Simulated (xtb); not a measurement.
**C$_{2}$H$_{5}$FOSi: geometry relaxation (part 1 of 2)**

The run: geometry relaxation of C$_{2}$H$_{5}$FOSi, SMILES F[SiH2]C1CO1. Method and program: GFN2-xTB (xtb 6.7.1).

The geometry comes from this level: GFN2-xTB.

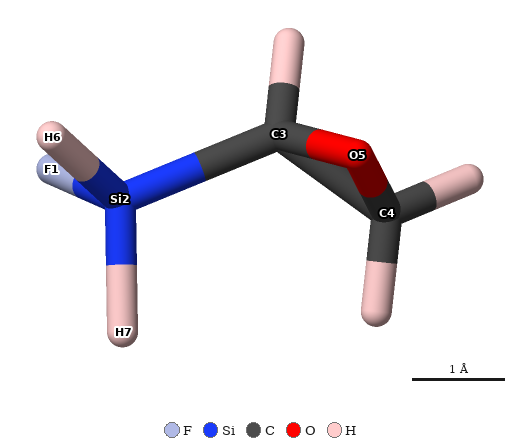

**Figure 1.** The input geometry (stick view, seen at a tilt; atoms are numbered from 1 in the order of the input). Bond lengths as drawn: C–C 1.47 Å, C–H 1.08 to 1.09 Å, C–O 1.39 to 1.41 Å, C–Si 1.89 Å, F–Si 1.61 Å and H–Si 1.45 Å.

### Input (input.xyz)
```
10

F     -1.80817000     0.64604000     1.61394000
Si    -0.35794000     0.98015000     0.99099000
C     -0.26390000    -0.02467000    -0.60559000
C      0.65386000    -1.16058000    -0.75369000
O      0.96280000     0.07860000    -1.30059000
H     -0.35007000     2.40910000     0.72745000
H      0.61114000     0.51894000     1.97230000
H     -1.12911000    -0.03076000    -1.26891000
H      0.41775000    -1.94580000    -1.46374000
H      1.26363000    -1.47103000     0.08783000
```

### File .CHRG
```
0
```

### File .UHF
```
0
```

Hardware: 1 thread of Intel Xeon @ 2.70GHz, 189 GiB of memory available, shared host.

Launch command:
```bash
xtb input.xyz -o vtight > input.out
```

### Output
```
* xtb version 6.7.1
   ID    Z sym.   atoms
    1    9 F      1
    2   14 Si     2
    3    6 C      3, 4
    4    8 O      5
    5    1 H      6-10

           -------------------------------------------------
          |                Calculation Setup                |
           -------------------------------------------------

          program call               : xtb input.xyz -o vtight
          coordinate file            : input.xyz
          omp threads                :                     1

           -------------------------------------------------
          |                 G F N 2 - x T B                 |
           -------------------------------------------------

      * Hamiltonian:
        H0-scaling (s, p, d)           1.850000    2.230000    2.230000
        zeta-weighting                 0.500000
      * Dispersion:
        s8                             2.700000
        a1                             0.520000
        a2                             5.000000
        s9                             5.000000
      * Repulsion:
        kExp                           1.500000    1.000000
        rExp                           1.000000
      * Coulomb:
        alpha                          2.000000
        third order                    shell-resolved
        anisotropic                    true
        a3                             3.000000
        a5                             4.000000
        cn-shift                       1.200000
        cn-exp                         4.000000
        max-rad                        5.000000

          ...................................................
          :                      SETUP                      :
          :.................................................:
          :  # basis functions                  31          :
          :  # atomic orbitals                  30          :
          :  # shells                           16          :
          :  # electrons                        30          :
          :  max. iterations                   250          :
          :  Hamiltonian                  GFN2-xTB          :
          :  restarted?                      false          :
          :  GBSA solvation                  false          :
          :  PC potential                    false          :
          :  electronic temp.          300.0000000     K    :
          :  accuracy                    1.0000000          :
          :  -> integral cutoff          0.2500000E+02      :
          :  -> integral neglect         0.1000000E-07      :
          :  -> SCF convergence          0.1000000E-05 Eh   :
          :  -> wf. convergence          0.1000000E-03 e    :
          :  Broyden damping             0.4000000          :
          :  net charge                          0          :
          :  unpaired electrons                  0          :
          ...................................................

 iter      E             dE          RMSdq      gap      omega  full diag
   1    -17.4483041 -0.174483E+02  0.641E+00    6.68       0.0  T
   2    -17.5160381 -0.677340E-01  0.312E+00    5.39       1.0  T
   3    -17.5185034 -0.246529E-02  0.196E+00    5.72       1.0  T
   4    -17.5206026 -0.209922E-02  0.992E-01    5.52       1.0  T
   5    -17.5199031  0.699494E-03  0.591E-01    5.70       1.0  T
   6    -17.5207765 -0.873356E-03  0.157E-01    5.60       1.0  T
   7    -17.5208073 -0.308114E-04  0.375E-02    5.55       1.0  T
   8    -17.5208102 -0.289028E-05  0.134E-02    5.56       2.4  T
   9    -17.5208105 -0.292023E-06  0.703E-03    5.56       4.5  T
  10    -17.5208105 -0.457547E-07  0.313E-03    5.56      10.1  T
  11    -17.5208106 -0.363146E-07  0.741E-04    5.56      42.7  T
  12    -17.5208106 -0.209204E-08  0.142E-04    5.56     223.3  T

   *** convergence criteria satisfied after 12 iterations ***

         #    Occupation            Energy/Eh            Energy/eV
      -------------------------------------------------------------
         1        2.0000           -0.8612815             -23.4367
       ...           ...                  ...                  ...
         9        2.0000           -0.5219184             -14.2021
        10        2.0000           -0.5138627             -13.9829
        11        2.0000           -0.5061157             -13.7721
        12        2.0000           -0.4654046             -12.6643
        13        2.0000           -0.4532355             -12.3332
        14        2.0000           -0.4445533             -12.0969
        15        2.0000           -0.4079668             -11.1013 (HOMO)
        16                         -0.2038006              -5.5457 (LUMO)
        17                         -0.1946400              -5.2964
        18                         -0.1796639              -4.8889
        19                         -0.0930143              -2.5310
        20                         -0.0571394              -1.5548
       ...                                ...                  ...
        30                          0.8577768              23.3413
      -------------------------------------------------------------
                  HL-Gap            0.2041662 Eh            5.5556 eV
             Fermi-level           -0.3058837 Eh           -8.3235 eV

 SCC (total)                   0 d,  0 h,  0 min,  0.011 sec
 SCC setup                      ...        0 min,  0.000 sec (  1.844%)
 Dispersion                     ...        0 min,  0.000 sec (  0.782%)
 classical contributions        ...        0 min,  0.000 sec (  0.250%)
 integral evaluation            ...        0 min,  0.002 sec ( 17.064%)
 iterations                     ...        0 min,  0.005 sec ( 48.453%)
 molecular gradient             ...        0 min,  0.003 sec ( 29.780%)
 printout                       ...        0 min,  0.000 sec (  1.664%)

         :::::::::::::::::::::::::::::::::::::::::::::::::::::
         ::                     SUMMARY                     ::
         :::::::::::::::::::::::::::::::::::::::::::::::::::::
         :: total energy             -17.389297464486 Eh    ::
         :: gradient norm              0.000643049738 Eh/a0 ::
         :: HOMO-LUMO gap              5.555644296015 eV    ::
         ::.................................................::
         :: SCC energy               -17.520807283785 Eh    ::
         :: -> isotropic ES            0.046013672621 Eh    ::
         :: -> anisotropic ES         -0.001498035924 Eh    ::
         :: -> anisotropic XC         -0.001078439142 Eh    ::
         :: -> dispersion             -0.005073475498 Eh    ::
         :: repulsion energy           0.131509819299 Eh    ::
         :: add. restraining           0.000000000000 Eh    ::
         :: total charge               0.000000000000 e     ::
         :::::::::::::::::::::::::::::::::::::::::::::::::::::

      -----------------------------------------------------------
     |                   =====================                   |
     |                        A N C O P T                        |
     |                   =====================                   |
     |               Approximate Normal Coordinate               |
     |                Rational Function Optimizer                |
      -----------------------------------------------------------
      -----------------------------------------------------------
     |                   =====================                   |
     |                        A N C O P T                        |
     |                   =====================                   |
     |               Approximate Normal Coordinate               |
     |                Rational Function Optimizer                |
      -----------------------------------------------------------

          ...................................................
          :                      SETUP                      :
          :.................................................:
          :   optimization level         verytight          :
          :   max. optcycles                   200          :
          :   ANC micro-cycles                  20          :
          :   degrees of freedom                24          :
          :.................................................:
          :   RF solver                   davidson          :
          :   write xtbopt.log                true          :
          :   linear?                        false          :
          :   energy convergence         0.1000000E-06 Eh   :
          :   grad. convergence          0.2000000E-03 Eh/α :
          :   maxmium RF displ.          1.0000000          :
          :   Hlow (freq-cutoff)         0.1000000E-01      :
          :   Hmax (freq-cutoff)         5.0000000          :
          :   S6 in model hess.         20.0000000          :
          ...................................................

generating ANC from exact Hessian ...
Using Lindh-Hessian (1995)
 Shifting diagonal of input Hessian by    5.0557085458243813E-003
 Lowest  eigenvalues of input Hessian
    0.000000    0.000000    0.000000    0.000000    0.000000    0.000000
    0.010000    0.012742    0.019579    0.024686    0.031005    0.043903
    0.057216    0.061164    0.075250    0.091253    0.159178    0.172401
 Highest eigenvalues
    1.043704    1.061820    1.260916    1.305286    1.597711    1.919157

........................................................................
.............................. CYCLE    1 ..............................
........................................................................

 iter      E             dE          RMSdq      gap      omega  full diag
   1    -17.5208106 -0.175208E+02  0.136E-04    5.56       0.0  T
   2    -17.5208106 -0.642295E-10  0.418E-05    5.56     757.4  T
   3    -17.5208106 -0.117808E-10  0.253E-05    5.56    1250.2  T
     SCC iter.                  ...        0 min,  0.002 sec
     gradient                   ...        0 min,  0.003 sec
 * total energy  :   -17.3892975 Eh     change       -0.2118128E-10 Eh
   gradient norm :     0.0006431 Eh/α   predicted     0.0000000E+00 (-100.00%)
   displ. norm   :     0.0048574 α      lambda       -0.6516190E-06
   maximum displ.:     0.0026938 α      in ANC's #2, #3, #4, ...

........................................................................
.............................. CYCLE    2 ..............................
........................................................................

 iter      E             dE          RMSdq      gap      omega  full diag
   1    -17.5209621 -0.175210E+02  0.111E-02    5.56       0.0  T
   2    -17.5209621 -0.428482E-08  0.696E-03    5.56       4.5  T
   3    -17.5209621  0.288587E-10  0.111E-03    5.56      28.4  T
   4    -17.5209621 -0.158652E-08  0.492E-04    5.56      64.2  T
   5    -17.5209621 -0.147757E-09  0.231E-04    5.56     137.0  T
     SCC iter.                  ...        0 min,  0.003 sec
     gradient                   ...        0 min,  0.003 sec
 * total energy  :   -17.3892980 Eh     change       -0.4932492E-06 Eh
   gradient norm :     0.0002007 Eh/α   predicted    -0.3245391E-06 ( -34.20%)
   displ. norm   :     0.0027565 α      lambda       -0.9937122E-07
   maximum displ.:     0.0016921 α      in ANC's #4, #2, #3, ...

........................................................................
.............................. CYCLE    3 ..............................
........................................................................

 iter      E             dE          RMSdq      gap      omega  full diag
   1    -17.5209796 -0.175210E+02  0.508E-03    5.56       0.0  T
   2    -17.5209796 -0.239469E-08  0.323E-03    5.56       9.8  T
   3    -17.5209796  0.495842E-09  0.970E-04    5.56      32.6  T
   4    -17.5209796 -0.900233E-09  0.331E-04    5.56      95.5  T
     SCC iter.                  ...        0 min,  0.003 sec
     gradient                   ...        0 min,  0.003 sec
 * total energy  :   -17.3892980 Eh     change       -0.8370365E-07 Eh
   gradient norm :     0.0000876 Eh/α   predicted    -0.4895032E-07 ( -41.52%)
   displ. norm   :     0.0015936 α      lambda       -0.2122166E-07
   maximum displ.:     0.0011511 α      in ANC's #1, #2, #3, ...

   *** GEOMETRY OPTIMIZATION CONVERGED AFTER 3 ITERATIONS ***

------------------------------------------------------------------------
 total energy gain   :        -0.0000006 Eh       -0.0004 kcal/mol
 total RMSD          :         0.0019776 a0        0.0010 Å
 total power (kW/mol):        -0.0005049 (step)   -0.0597 (real)
------------------------------------------------------------------------

 ANCopt (total)                0 d,  0 h,  0 min,  0.025 sec
 optimizer setup                ...        0 min,  0.000 sec (  0.387%)
 model hessian                  ...        0 min,  0.001 sec (  4.770%)
 ANC generation                 ...        0 min,  0.000 sec (  1.043%)
 coordinate transformation      ...        0 min,  0.000 sec (  0.175%)
 single point calculation       ...        0 min,  0.022 sec ( 88.200%)
 optimization log               ...        0 min,  0.000 sec (  1.461%)
 hessian update                 ...        0 min,  0.000 sec (  0.110%)
 rational function              ...        0 min,  0.000 sec (  1.721%)

================
 final structure:
================
10
 xtb: 6.7.1
F           -1.80834174226934        0.64738356292598        1.61419833775256
Si          -0.35807526576137        0.97959162483567        0.99147206375745
C           -0.26400322177485       -0.02525983819445       -0.60495423638660
C            0.65397136433692       -1.16033796371807       -0.75376712934071
O            0.96252460863241        0.07906694974564       -1.29978134993645
H           -0.34996599583718        2.40789856298939        0.72613294003947
H            0.61122636474031        0.51914658324289        1.97250468365392
H           -1.12910936890301       -0.03113384806307       -1.26844687875279
H            0.41834401267111       -1.94488751390379       -1.46501082060535
H            1.26341924416499       -1.47147811986019        0.08764238981851

 Bond Distances (Angstroems)
```

Cost: the xtb run behind this (10 atoms in its input) took 0.11 s of wall time on one thread of Intel Xeon at 2.7 GHz. The machine was shared, so the time is rough.
